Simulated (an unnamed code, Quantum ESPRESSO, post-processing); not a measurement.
# Screening and band shifts of Ti2NO2 MXene, 1 layer, part 5 of 6

How does Ti2NO2 MXene, 1 layer respond to a gate-like field without added charge?

Quantum ESPRESSO 7.5; plane-wave DFT, PBE, GBRV ultrasoft pseudopotentials; geometry and cross-check by the unnamed code with PAW datasets.

So far. Step 11 (Self-consistent run: field 0.4 V/Å): The dipole goes from 0.0000 to 0.0941 e Å, 0.2353 e Å per V/Å. Step 12 (Potential by pp.x): The slope in the vacuum is 0.400 eV/Å for an applied 0.40 V/Å, as it should be.

## (13) Band structure: field 0.4 V/Å

Input file f3.bands.in:

```
&control
  prefix = 'f3.bands'
  outdir = './out'
  pseudo_dir = './pseudo'
  calculation = 'bands'
  tefield = .true.
  dipfield = .true.
/
&system
  ibrav = 0
  nat = 5
  ntyp = 3
  ecutwfc = 40
  ecutrho = 200
  occupations = 'smearing'
  smearing = 'fd'
  degauss = 0.004
  edir = 3
  emaxpos = 0.97
  eopreg = 0.04
  eamp = 0.00777876
  nbnd = 26
/
&electrons
  conv_thr = 1e-07
  mixing_beta = 0.4
  electron_maxstep = 120
  mixing_mode = 'local-TF'
/
ATOMIC_SPECIES
  O   15.9990  o_pbe_v1.2.uspp.F.UPF
  Ti  47.8670  ti_pbe_v1.4.uspp.F.UPF
  N   14.0070  n_pbe_v1.2.uspp.F.UPF
CELL_PARAMETERS angstrom
  2.99865505084287 -0.00000000000000 0.00000000000000
  -1.49932752542144 2.59691145121644 -0.00000000000000
  0.00000000000000 -0.00000000000000 21.71584133400000
ATOMIC_POSITIONS crystal
  O   0.333333333333 0.666666666667 0.398344859089
  Ti  0.666666666667 0.333333333333 0.441682227255
  N   -0.000000000000 -0.000000000000 0.499999999493
  Ti  0.333333333333 0.666666666667 0.558317773353
  O   0.666666666667 0.333333333333 0.601655140810
K_POINTS crystal_b
4
  0.0000000000 0.0000000000 0.0000000000 14
  0.5000000000 0.0000000000 0.0000000000 14
  0.3333333333 0.3333333333 0.0000000000 14
  0.0000000000 0.0000000000 0.0000000000 1
```

Started as:

```console
cp -r out/f3.save out/f3.bands.save
cp out/f3.xml out/f3.bands.xml
OMP_NUM_THREADS=1 mpirun -n 4 pw.x -nk 4 -in f3.bands.in > f3.bands.out
```

Numbers of over 12 decimals in the logs are rounded to 6 here.

Log:

```text
[banner, memory and clock lines left out]
Program PWSCF v.7.5 starts
[citation notice left out]

[...]
bravais-lattice index     =            0
     lattice parameter (alat)  =       5.6666  a.u.
     unit-cell volume          =    1141.1873 (a.u.)^3
     number of atoms/cell      =            5
     number of atomic types    =            3
     number of electrons       =        41.00
     number of Kohn-Sham states=           26
     kinetic-energy cutoff     =      40.0000  Ry
     charge density cutoff     =     200.0000  Ry
     Exchange-correlation= SLA  PW   PBE  PBE
                           (   1   4   3   4   0   0   0)

[...]
PseudoPot. # 1 for O  read from file:
     ./pseudo/o_pbe_v1.2.uspp.F.UPF
     Pseudo is Ultrasoft + core correction, Zval =  6.0
     Generated by new atomic code, or converted to UPF format
     Using radial grid of  737 points,  5 beta functions with:
                l(1) =   0
                l(2) =   0
                l(3) =   1
                l(4) =   1
                l(5) =   2
     Q(r) pseudized with  8 coefficients,  rinner =    0.900   0.900   0.900
                                                       0.900   0.900

     PseudoPot. # 2 for Ti read from file:
     ./pseudo/ti_pbe_v1.4.uspp.F.UPF
     Pseudo is Ultrasoft + core correction, Zval = 12.0
     Generated by new atomic code, or converted to UPF format
     Using radial grid of  851 points,  6 beta functions with:
                l(1) =   0
                l(2) =   0
                l(3) =   1
                l(4) =   1
                l(5) =   2
                l(6) =   2
     Q(r) pseudized with  6 coefficients,  rinner =    1.000   1.000   1.000
                                                       1.000   1.000

     PseudoPot. # 3 for N  read from file:
     ./pseudo/n_pbe_v1.2.uspp.F.UPF
     Pseudo is Ultrasoft + core correction, Zval =  5.0
     Generated by new atomic code, or converted to UPF format
     Using radial grid of  729 points,  4 beta functions with:
                l(1) =   0
                l(2) =   0
                l(3) =   1
                l(4) =   1
     Q(r) pseudized with  8 coefficients,  rinner =    0.900   0.900   0.900

     atomic species   valence    mass     pseudopotential
     O                 6.00    15.99900     O ( 1.00)
     Ti               12.00    47.86700     Ti( 1.00)
     N                 5.00    14.00700     N ( 1.00)

     No symmetry found

[...]
number of k points=    43  Fermi-Dirac smearing, width (Ry)=  0.0040
[...]
Dense  grid:    54527 G-vectors     FFT dimensions: (  25,  25, 192)

     Smooth grid:    39141 G-vectors     FFT dimensions: (  24,  24, 180)

     Check: negative core charge=   -0.000003

     The potential is recalculated from file :
     ./out/f3.bands.save/charge-density

     negative rho (up, down):  5.282E-03 0.000E+00

     Adding external electric field

     Computed dipole along edir(3) :
        Dipole                0.1778 Ry au,          0.4520 Debye
        Dipole field          0.0020 Ry au,

        E field amplitude [Ha a.u.]:  7.7788E-03
        Potential amp.        0.4586 Ry
        Total length         39.3955 bohr

     Starting wfcs are   32 randomized atomic wfcs

     Band Structure Calculation
     Davidson diagonalization with overlap

     ethr =  2.44E-10,  avg # of iterations = 27.1

     End of band structure calculation

          k = 0.0000 0.0000 0.0000 (  4871 PWs)   bands (ev):

   -58.2412 -58.2047 -34.6360 -34.3761 -34.2824 -34.2824 -34.2609 -34.2609
   -19.3087 -19.0844 -15.5093  -6.8365  -5.7237  -5.7237  -5.0068  -4.9469
    -4.9469  -2.7594  -2.2566  -2.2566   0.0259   0.0259   0.7808   0.9553
     0.9553   2.2014

          k = 0.0357 0.0206 0.0000 (  4863 PWs)   bands (ev):

   -58.2403 -58.2040 -34.6339 -34.3775 -34.2874 -34.2842 -34.2677 -34.2619
   -19.2976 -19.0776 -15.5092  -6.8239  -5.7419  -5.7120  -4.9921  -4.9677
    -4.9404  -2.7224  -2.3603  -2.3060   0.0590   0.0791   0.7020   0.9564
     1.0478   2.1891

[...]
```

Band numbers count within the set of bands kept for display. The electronic bands at the labelled points (eV, zero at the Fermi level; # counts the bands kept):

| point | #6 | #7 | #8 | #9 | #10 | #11 | #12 | #13 |
| --- | --- | --- | --- | --- | --- | --- | --- | --- |
| Γ | -4.96 | -2.77 | -2.27 | -2.27 | 0.02 | 0.02 | 0.77 | 0.94 |
| M | -4.51 | -4.40 | -3.46 | -3.33 | -0.38 | 1.02 | 1.56 | 1.78 |
| K | -4.45 | -4.39 | -3.81 | -3.73 | 0.55 | 0.94 | 0.97 | 1.75 |
| Γ | -4.96 | -2.77 | -2.27 | -2.27 | 0.02 | 0.02 | 0.77 | 0.94 |

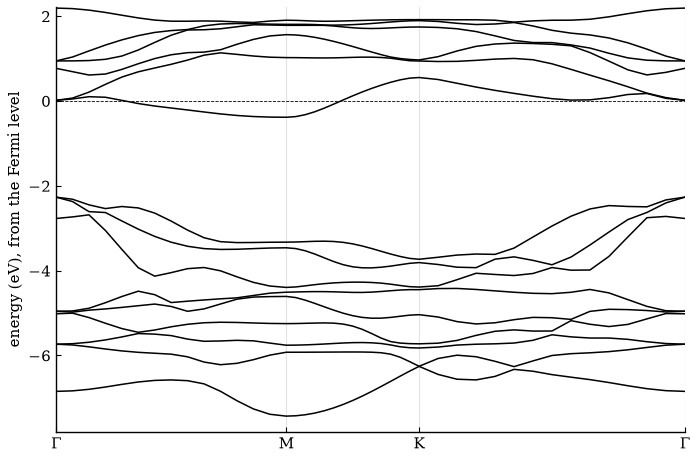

Electronic bands along the path.

Upper empty bands that drop with the field can be states of the vacuum, held by the sawtooth; they depend on the cell's width.

## (14) Valence density

The density shows how far the electrons spill into the vacuum.

Input file f0.rho.in:

```
&inputpp
  prefix = 'f0'
  outdir = './out'
  filplot = 'f0.rho.dat'
  plot_num = 0
/
```

Started as:

```console
OMP_NUM_THREADS=1 mpirun -n 4 pp.x -in f0.rho.in > f0.rho.out
```

Log:

```text
[banner, memory and clock lines left out]
Program POST-PROC v.7.5 starts

          URL

     ./out/f0.save/

     IMPORTANT: XC functional enforced from input :
     Exchange-correlation= PBE
                           (   1   4   3   4   0   0   0)
     Any further DFT definition will be discarded
     Please, verify this is what you really want

     Check: negative core charge=   -0.000003

     negative rho (up, down):  5.287E-03 0.000E+00

     Adding external electric field

     Computed dipole along edir(3) :
        Dipole                0.0000 Ry au,          0.0000 Debye
        Dipole field          0.0000 Ry au,

        Potential amp.       -0.0000 Ry
        Total length         39.3955 bohr

     Calling punch_plot, plot_num =   0
     Writing data to file  f0.rho.dat
     Message from routine chdens:
     namelist plot not found or invalid, exiting
```

This step gave:

| Item | Value |
| --- | --- |
| electrons by integration | 41.00 e |

The valence density, planar mean oscillates, so the rows of the table below give means over windows of 2 Å about each position, cut where the curve ends. Its maxima inside the range that stand out by 2 % of the span (Å: e/Å³): 8.7: 0.987, 9.4: 1.41, 10.9: 0.743, 12.3: 1.41, 13.0: 0.987. Its minima: 8.9: 0.956, 10.3: 0.555, 11.4: 0.555, 12.8: 0.956.

Mean over planes. Valence density, planar mean against z; means over each step:

| z (Å) | valence density, planar mean (e/Å³) |
| --- | --- |
| 4 | 0 |
| 6 | 6.7e-4 |
| 8 | 0.397 |
| 10 | 0.971 |
| 12 | 1.00 |
| 14 | 0.259 |
| 16 | 2.5e-4 |
| 18 | 0 |

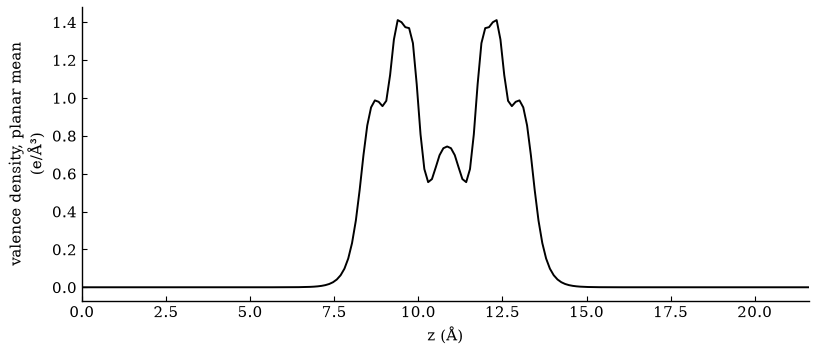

Valence density, planar mean against z.

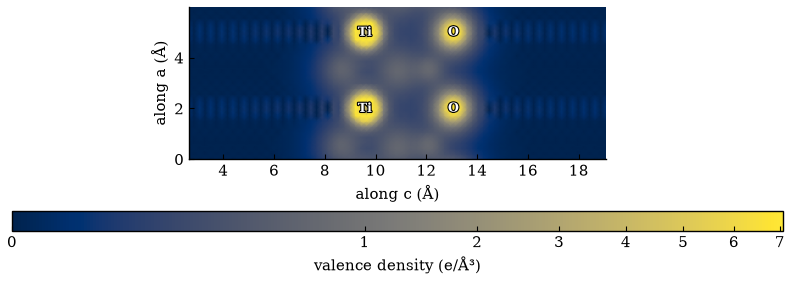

Valence density in the ca plane at fractional y = 0.333, with atoms of Ti and O within 0.2 Å of it. It is the smooth field of the valence electrons, not physical close to the nuclei. The colour scale is stretched toward low values. The far vacuum is left out of the map.

The density integrates to 41.000 electrons, as the 41 of the input ask.

## (15) Valence density

Input file f2.rho.in:

```
&inputpp
  prefix = 'f2'
  outdir = './out'
  filplot = 'f2.rho.dat'
  plot_num = 0
/
```

Started as:

```console
OMP_NUM_THREADS=1 mpirun -n 4 pp.x -in f2.rho.in > f2.rho.out
```

## (16) Charge moved by a field of 0.2 V/Å

Numbers from this step:

```
largest charge moved across a plane : 0.001108 e/Å²
dipole step                         : -1.093 eV
```

The planar mean oscillates, so the rows of the table below give means over windows of 2 Å about each position, cut where the curve ends. Its maxima inside the range that stand out by 2 % of the span (Å: e/Å³): 8.0: 7.7e-4, 8.8: 4.0e-4, 10.2: 1.3e-4, 12.0: 4.8e-5, 13.1: -3.3e-4. Its minima: 8.6: 3.3e-4, 9.7: -5.0e-5, 11.5: -1.3e-4, 12.9: -4.0e-4, 13.7: -7.8e-4.

The planar mean by z; means over each step:

| z (Å) | planar mean (e/Å³) |
| --- | --- |
| 2 | 1.6e-9 |
| 4 | 2.1e-7 |
| 6 | 3.2e-5 |
| 8 | 4.7e-4 |
| 10 | 5.5e-5 |
| 12 | -1.1e-4 |
| 14 | -4.3e-4 |
| 16 | -1.5e-5 |
| 18 | -7.2e-8 |

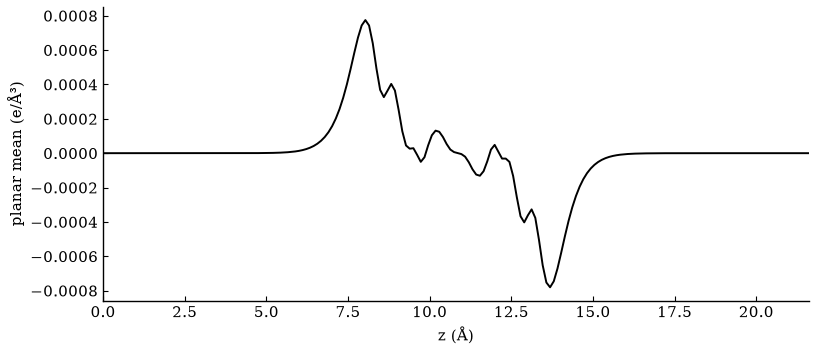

Planar mean, plotted against z.

Running integral, electrons below z against z:

| z (Å) | running integral, electrons below z (e/Å²) |
| --- | --- |
| 4 | 4.0e-8 |
| 6 | 6.1e-6 |
| 8 | 5.6e-4 |
| 10 | 0.00105 |
| 12 | 0.00105 |
| 14 | 2.7e-4 |
| 16 | 1.8e-6 |
| 18 | 8.6e-9 |

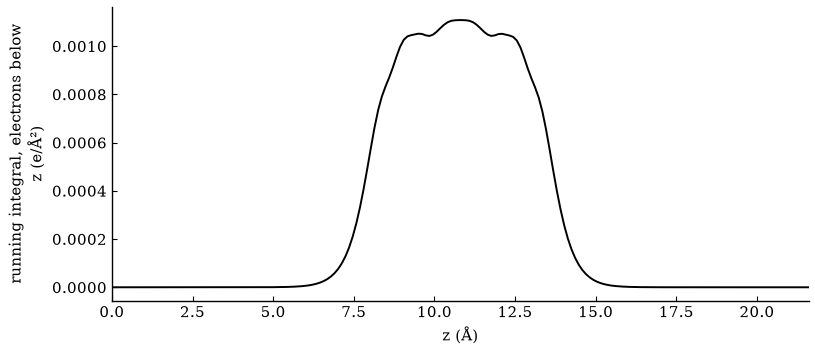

Running integral, electrons below z, plotted against z.

## (17) Polarisability from the dipole between 0 and 0.1 V/A

Read from the output:

| Item | Value |
| --- | --- |
| change of slope in the vacuum | 0.10000 eV/Å |
| polarisability a cell | 3.385 Å³ |
| sheet polarisability 4πα/A | 5.462 Å |

Change of the potential energy, second field less first against z:

| z (Å) | change of the potential energy, second field less first (eV) |
| --- | --- |
| 0 | -0.406 |
| 1 | -0.713 |
| 2 | -0.613 |
| 3 | -0.513 |
| 4 | -0.413 |
| 5 | -0.313 |
| 6 | -0.213 |
| 7 | -0.115 |
| 8 | -0.0358 |
| 9 | -0.00761 |
| 10 | -0.00155 |
| 11 | -6.8e-6 |
| 12 | 0.00298 |
| 13 | 0.0113 |
| 14 | 0.0536 |
| 15 | 0.142 |
| 16 | 0.241 |
| 17 | 0.341 |
| 18 | 0.441 |
| 19 | 0.541 |
| 20 | 0.641 |
| 21 | 0.741 |

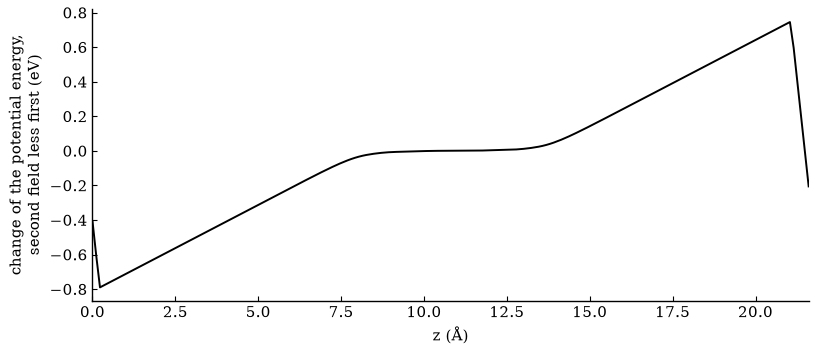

Change of the potential energy, second field less first against z.

## (18) Dipole against field

Dipole along the normal, dipole moment against applied field:

| applied field (V/Å) | dipole along the normal, dipole moment (e·Å) |
| --- | --- |
| 0.000 | 0 |
| 0.100 | 0.0235 |
| 0.200 | 0.0471 |
| 0.400 | 0.0941 |

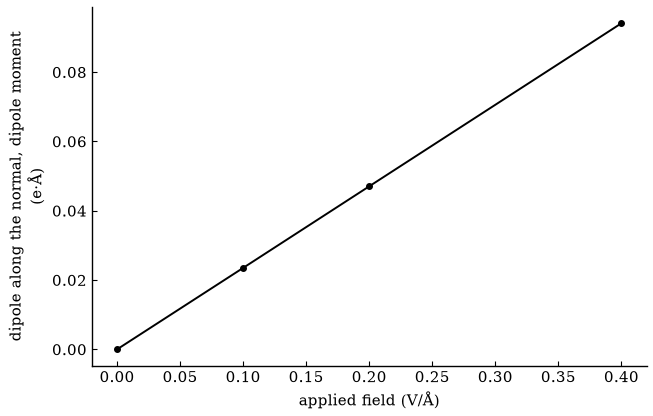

Dipole along the normal, dipole moment, plotted against applied field.

## (19) Cross-check with the unnamed code: field 0.1 V/Å

A second code with its own PAW datasets, on the same atoms.

Level of this step: plane-wave DFT, PBE, unnamed-code PAW (unnamed code).

Input file input.yaml:

```yaml
crystal:
  lattice:
    - [2.9986550508, 0.0, 0.0]
    - [-1.4993275254, 2.5969114512, 0.0]
    - [0.0, 0.0, 21.715841334]
  atoms:
    - { symbol: O, position: [0.3333333333, 0.6666666667, 0.3983448591] }
    - { symbol: Ti, position: [0.6666666667, 0.3333333333, 0.4416822273] }
    - { symbol: "N", position: [0.0, 0.0, 0.4999999995] }
    - { symbol: Ti, position: [0.3333333333, 0.6666666667, 0.5583177734] }
    - { symbol: O, position: [0.6666666667, 0.3333333333, 0.6016551408] }
kpoints:
  mp_grid: { grid: [12, 12, 1] }
hamiltonian:
  xc: pbe
scf:
  occupations: { method: fermi_dirac, width: 0.054 }
  convergence: { dr2_threshold: 1.0e-09 }
efield:
  axis: 3
  dipole_correction: true
  ramp_position: 0.97
  ramp_width: 0.04
  amplitude: 0.1
output:
  write_potential: true
  write_density: true
  volumetric_format: npy
```

Started as:

```console
dft run input.yaml --threads 4 --pin off --max-ram 8192MiB --backend cpu --events-out ev --progress --plain --runs-dir out
```

Log:

```text
[...]
Crystal: 5 atoms, lattice volume = 169.107 Å³
Basis set: ecut = 420 eV, 3217 PW (Γ)
Bands: 26, of which v1, the nominal top of the filled ones, is band 21 counted from 1 (20 counted from 0)
Symmetry: 6 space group operations
k-points: 19 of 144 (time reversal used)
[...]
SCF iter   1: F=—  HF=-6531.871472 eV  |F-HF|=—  |Δ(HF+E_count)|=         —  Δρ=1.19e-1  dr2=2.71e1  ethr=3.10e-3  p=0.028 e·Å  D=2.97e-2 V/Å  ΔV_dip=-0.64 eV  dr2_dipole=2.18e-4  V_vac-E_F(+/−)=8.21/6.92 eV  ⟨swp⟩=7.4  Hψ=2474  notcnv=0
[...]
SCF iter  12: F=-6525.272426 eV  HF=-6525.272426 eV  |F-HF|=1.78e-10  |Δ(HF+E_count)|=  3.82e-10  Δρ=3.12e-7  dr2=2.78e-10  ethr=2.44e-12  p=0.024 e·Å  D=2.52e-2 V/Å  ΔV_dip=-0.55 eV  dr2_dipole=2.96e-11  V_vac-E_F(+/−)=6.40/5.01 eV  ⟨swp⟩=4.1  Hψ=1598  notcnv=0
SCF 1 converged in 12 iterations: F = -6525.272426 eV  dr2 = 2.78e-10
[...]
SCF converged after 12 iterations
Free energy (F): -6525.272426 eV
[...]
Internal energy: -6525.241312 eV  (E = F + TS)
E sigma→0 (E₀):  -6525.256869 eV
Entropy (-TS):   -0.031114 eV (-6.223 meV/atom)
Fermi energy:    -0.032686 eV
Dipole field:    D = 0.025145 V/Å  (p = 0.023499 e·Å, saw-weighted, corrected)
Work function:   not extracted (applied field tilts the vacuum); planar V_es + V_field profile in the machine report
[...]
--- Band table (eV; the first three rows and the last of 19) ---
  k-point 0: bands = [... 17 lower, -2.7991, -2.2965, -2.2965, -0.0168, -0.0168, 0.7395, 0.9102, 0.9102, ... 1 higher]
  k-point 1: bands = [... 17 lower, -2.8154, -2.6244, -2.5350, 0.0746, 0.2356, 0.5744, 0.9255, 1.1954, ... 1 higher]
  k-point 2: bands = [... 17 lower, -3.8262, -2.9892, -2.5305, -0.0689, 0.6191, 0.8009, 1.1150, 1.4786, ... 1 higher]
  k-point 18: bands = [... 17 lower, -4.4367, -3.8161, -3.7964, 0.5181, 0.9194, 0.9255, 1.7107, 1.8694, ... 1 higher]
```

Wall time 5.6 s (4 threads); peak memory 0.46 GiB.

This step gave:

```
free energy             : -6525.2724 eV
energy at zero smearing : -6525.2569 eV
smearing term TS        : 0.03111 eV
Fermi energy            : -0.03269 eV
dipole along the normal : 0.02350 e·Å
```

At 0.1 V/Å the unnamed code's dipole is 0.0235 e Å against 0.0235 from pw.x.

## (20) Cross-check with the unnamed code: field -0.1 V/Å

input.yaml is the input of step 19 with these lines changed:

```diff
@@ -23,3 +23,3 @@
   ramp_width: 0.04
-  amplitude: 0.1
+  amplitude: -0.1
 output:
```

Log:

```text
[...]
Crystal: 5 atoms, lattice volume = 169.107 Å³
Basis set: ecut = 420 eV, 3217 PW (Γ)
Bands: 26, of which v1, the nominal top of the filled ones, is band 21 counted from 1 (20 counted from 0)
Symmetry: 6 space group operations
k-points: 19 of 144 (time reversal used)
[...]
k-point 0: bands = [... 17 lower, -2.8316, -2.3290, -2.3290, -0.0493, -0.0493, 0.7070, 0.8777, 0.8777, ... 1 higher]
  k-point 1: bands = [... 17 lower, -2.8479, -2.6569, -2.5675, 0.0421, 0.2031, 0.5419, 0.8930, 1.1629, ... 1 higher]
  k-point 2: bands = [... 17 lower, -3.8587, -3.0217, -2.5630, -0.1014, 0.5866, 0.7683, 1.0825, 1.4461, ... 1 higher]
  k-point 18: bands = [... 17 lower, -4.4692, -3.8486, -3.8289, 0.4856, 0.8869, 0.8930, 1.6782, 1.8369, ... 1 higher]
[key lines of the parts left out:]
SCF converged after 12 iterations
Free energy (F): -6525.272426 eV
Fermi energy:    -0.065191 eV
Dipole field:    D = -0.025144 V/Å  (p = -0.023498 e·Å, saw-weighted, corrected)
```

Run time: 5.4 s. Hardware: 4 threads; peak memory 0.45 GiB.

This step gave:

```
Fermi energy            : -0.06519 eV
dipole along the normal : -0.02350 e·Å
```

## (21) Dipole against field, the unnamed code

Dipole along the normal, dipole moment against applied field:

| applied field (V/Å) | dipole along the normal, dipole moment (e·Å) |
| --- | --- |
| -0.1000 | -0.0235 |
| 0.0000 | 4.3e-7 |
| 0.1000 | 0.0235 |

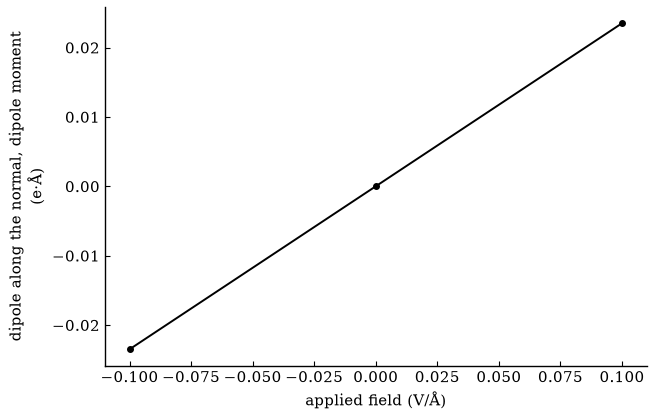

Dipole along the normal, dipole moment, plotted against applied field.

[end of part 5 of 6]

[Logs are printed without paths, hosts, clocks, repeated set-up lines and the standing remarks that a program may print on its own settings, such as how far it seeks lower states.]

[Hosts, paths, dates, database ids (printed as entryN), source tags and the programs' standing remarks are cut or masked in the printed files.]

[Maps of the electrostatic potential energy from the unnamed code leave out the sawtooth potential of an applied field or a dipole correction, so their vacuum need not be flat; planar profiles and work functions include it.]
